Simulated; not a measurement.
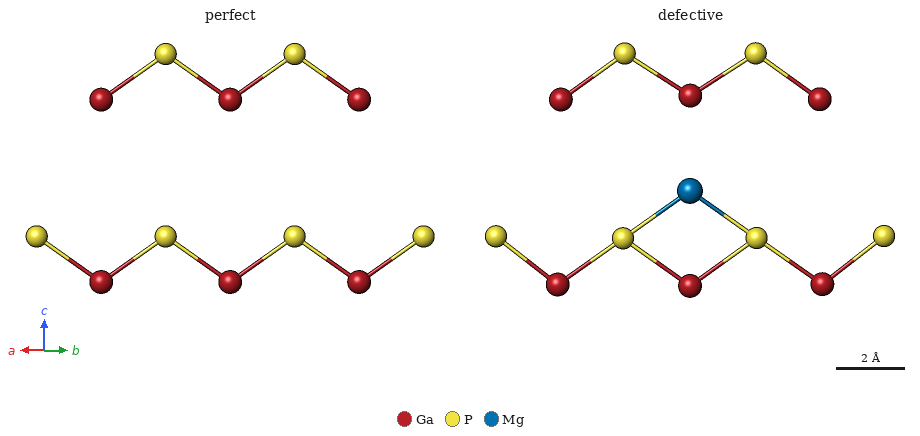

Left: perfect GaP. Right: the same region with one point defect, after relaxing the atoms in a supercell of 64 sites. The picture is a ball-and-stick view of the atoms within 6.0 Å of one point, in a slice 3.4 Å thick across the line of sight, seen along [110].

Method: DFT, PBEsol, PAW, plane waves. (plane-wave cutoff 420 eV; k-point mesh 1 × 1 × 1; mesh shifted by (0.25, 0.25, 0.25); no spin polarisation) Fermi-Dirac smearing of 0.01 eV. A uniform background neutralises the charged cell. The axes drawn are those of the host's conventional cell.

What kind of defect was made?

An extra magnesium atom is put between the host's atoms (an interstitial).

The charge state of the cell is +2.

How does the lattice respond?

The Mg atom starts with 4 P at 2.35 to 2.36 Å, 6 Ga at 2.72 Å around its place and ends with 4 P at 2.43 to 2.45 Å, 6 Ga at 2.83 to 2.84 Å. Of the host's atoms, a gallium atom moves furthest from its site, by 0.13 Å.

Limits of the set-up: the cell is charged, on a uniform background, and energies carry no finite-size correction.

The PBEsol relaxation behind this (65 atoms in its input) took 4.6 s (wall time) on one NVIDIA GB200 GPU, with 8 threads of Arm Neoverse V2. Launch command: `dft run in.yaml --threads 8 --pin off --max-ram 118750MiB --runs-dir r --events-out ev --progress --plain --backend cuda --devices 0, --max-vram 170GiB`. The machine was shared, and the program was a development build.
